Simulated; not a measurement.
Si2H6: frequency calculation

System: Si2H6.
Method: MP2/6-31G*, RHF.

The geometry was optimised with MP2/6-31G*.

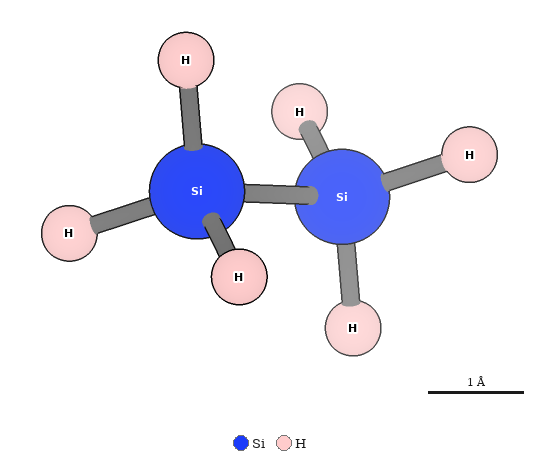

The input geometry (ball-and-stick view, seen at a tilt). Bond lengths as drawn: H–Si 1.49 Å and Si–Si 2.34 Å.

**Results in brief**

```tsv
quantity	value
outcome	converged
total energy	−581.464707 hartree
SCF energy	−581.304886 hartree
MP2 energy	−581.464707 hartree
correlation energy	−0.159822 hartree
basis functions	50
largest force	0.000 eV/Å
SCF solution under orbital rotations	stable
zero-point energy	0.050813 hartree
wavenumbers, lowest and highest	140 and 2316 cm⁻¹
hardware	1 thread of Arm Neoverse V1, 24 GiB of memory available, shared host
wall time	33 s
peak memory	0.1 GiB
```

**Input**
```yaml
crystal:
  periodic: [false, false, false]
  atoms:
    - {symbol: Si, position_ang: [-0.340574, 0.490357, -1.005222]}
    - {symbol: Si, position_ang: [0.363599, -0.504582, 0.991296]}
    - {symbol: H, position_ang: [0.831396, 0.948760, -1.797363]}
    - {symbol: H, position_ang: [-1.113536, -0.481016, -1.823816]}
    - {symbol: H, position_ang: [-1.207634, 1.664576, -0.721407]}
    - {symbol: H, position_ang: [1.138728, 0.466028, 1.808746]}
    - {symbol: H, position_ang: [1.228591, -1.680320, 0.707457]}
    - {symbol: H, position_ang: [-0.808470, -0.960703, 1.784608]}
basis:
  gaussian:
    orbitals: "6-31G*"
correlation:
  method: mp2
phonons:
  temperatures:
    t_min: 298.15
    t_max: 298.15
    t_step: 1
```

Run as:
```bash
dft run in.yaml --threads 1 --pin off --max-ram 3480MiB --events-out events.jsonl --progress --plain --runs-dir runs
```

**What the program printed**
```
Functional definition: HF
  name "HF"
  exchange = exact_x
  correlation = 0
these checks for a lower state are left out or cut short: cluster_reference
548 factors; integrals over basis functions are off by at most 5.8e-4 eV
mean field evaluation 1: about -15817.1544 eV, gradient 1.2e1 eV
mean field evaluation 2: about -15817.1983 eV, gradient 1.2e1 eV
mean field evaluation 4: about -15818.1096 eV, gradient 4.5e-1 eV
mean field evaluation 8: about -15818.1118 eV, gradient 2.1e-4 eV
mean field -15818.11176923 eV, -581.3048856180 hartree, gradient 8.7e-7 eV, S^2 0.000000; 0 other end points of the search recorded, 0 dependent functions left out
10 core orbitals not correlated: weight in the atoms' cores, before any rotation towards them, 1.000 or more for the frozen orbitals, at most 0.000 for the correlated occupied ones
reference -15818.11176923 eV, -581.3048856180 hartree; 7, 7 occupied and 33, 33 virtual orbitals, 548 factors
second order -4.34897157 eV of doubles, -0.00000000 eV of singles
the calculation of the forces begins
these checks for a lower state are left out or cut short: starts, cluster_reference, orbital_swaps, neighbouring_geometries, increment
548 factors; integrals over basis functions are off by at most 5.8e-4 eV
mean field evaluation 16: about -15818.1114 eV, gradient 1.0e-4 eV
mean field -15818.11143377 eV, -581.3048732901 hartree, gradient 2.3e-6 eV, S^2 0.000000; 0 other end points of the search recorded, 0 dependent functions left out
[... from here on the field's lines of each further geometry are left out, up to the last ...]
10 core orbitals not correlated: weight in the atoms' cores, before any rotation towards them, 1.000 or more for the frozen orbitals, at most 0.000 for the correlated occupied ones
reference -15818.11152731 eV, -581.3048767275 hartree; 7, 7 occupied and 33, 33 virtual orbitals, 548 factors
second order -4.34919245 eV of doubles, -0.00000000 eV of singles
the calculation of the forces begins
these checks for a lower state are left out or cut short: starts, cluster_reference, orbital_swaps, neighbouring_geometries, increment
548 factors; integrals over basis functions are off by at most 5.8e-4 eV
mean field -15818.11196681 eV, -581.3048928788 hartree, gradient 1.8e-6 eV, S^2 0.000000; 0 other end points of the search recorded, 0 dependent functions left out
10 core orbitals not correlated: weight in the atoms' cores, before any rotation towards them, 1.000 or more for the frozen orbitals, at most 0.000 for the correlated occupied ones
reference -15818.11196681 eV, -581.3048928788 hartree; 7, 7 occupied and 33, 33 virtual orbitals, 548 factors
second order -4.34875262 eV of doubles, -0.00000000 eV of singles
the calculation of the forces begins
Total energy: -15822.46074080 eV, -581.4647073754 hartree
Atom 0 at    -0.340574     0.490357    -1.005222 Å, force    -0.000126    -0.000041     0.000065 eV/Å
Atom 1 at     0.363599    -0.504582     0.991296 Å, force     0.000131     0.000034    -0.000053 eV/Å
Atom 2 at     0.831396     0.948760    -1.797363 Å, force     0.000242    -0.000018    -0.000153 eV/Å
Atom 3 at    -1.113536    -0.481016    -1.823816 Å, force    -0.000243    -0.000130    -0.000173 eV/Å
Atom 4 at    -1.207634     1.664576    -0.721407 Å, force    -0.000097     0.000294     0.000007 eV/Å
Atom 5 at     1.138728     0.466028     1.808746 Å, force     0.000079     0.000183     0.000252 eV/Å
Atom 6 at     1.228591    -1.680320     0.707457 Å, force     0.000240    -0.000178    -0.000007 eV/Å
Atom 7 at    -0.808470    -0.960703     1.784608 Å, force    -0.000227    -0.000145     0.000063 eV/Å
Dipole moment:    -0.000000     0.000000    -0.000001 e Å
Vibrations: 140.21 384.60 384.60 457.51 662.80 662.81 887.68 965.39 970.71 970.71 986.90 986.91 2293.19 2302.73 2307.72 2307.72 2315.99 2315.99 cm⁻¹, zero-point energy 1.382682 eV
Checks for a lower state left out: cluster_reference
```

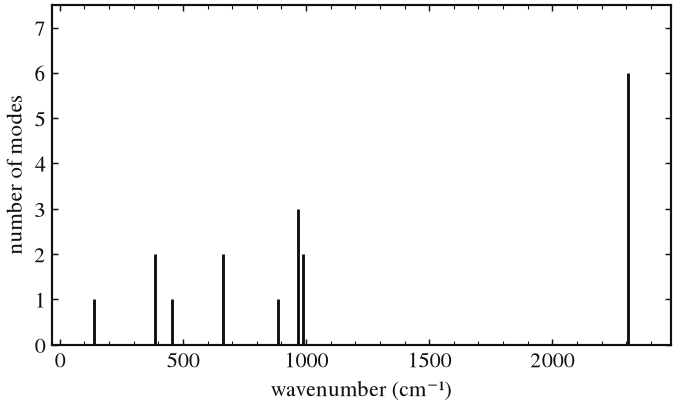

Harmonic vibrational wavenumbers from the force constants; neighbouring modes closer than 10 cm⁻¹ are counted in one stick. 18 modes from 140 to 2316 cm⁻¹, none imaginary.
